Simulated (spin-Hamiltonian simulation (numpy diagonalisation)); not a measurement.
# Magnetic moment of V³⁺ against temperature and field

Computed from a spin Hamiltonian for V³⁺ in a powder, as isolated centres without exchange between them. Spin S = 1; g = 1.9053, 1.9300 and 1.9150 along x, y and z; D = 6650 MHz; E = 1300 MHz. χ is taken as moment over field at 1 T.

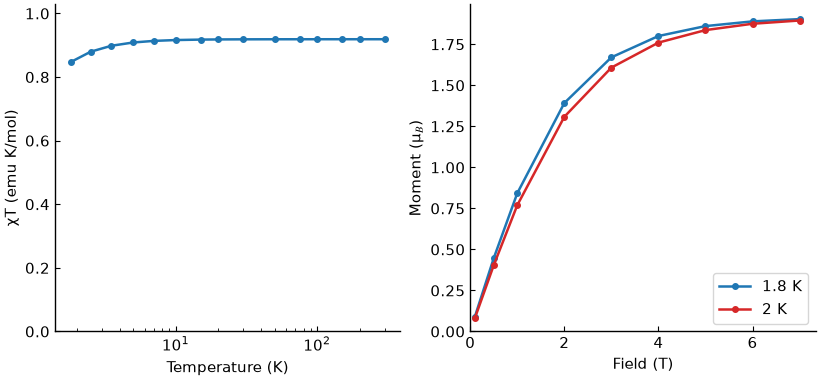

At 300 K χT is 0.919 emu K/mol, an effective moment of 2.71 μ_B. Free spins with S = 1 and these g values give the same: N_A μ_B² g² S(S + 1)/3k_B = 0.919. On cooling to 1.8 K it falls by 7.8 %. The field of 1 T used here begins to saturate the spins at such temperatures, which accounts for it. At 1.8 K and 7 T the moment is 1.90 μ_B, close to the saturation value g S = 1.92 μ_B.
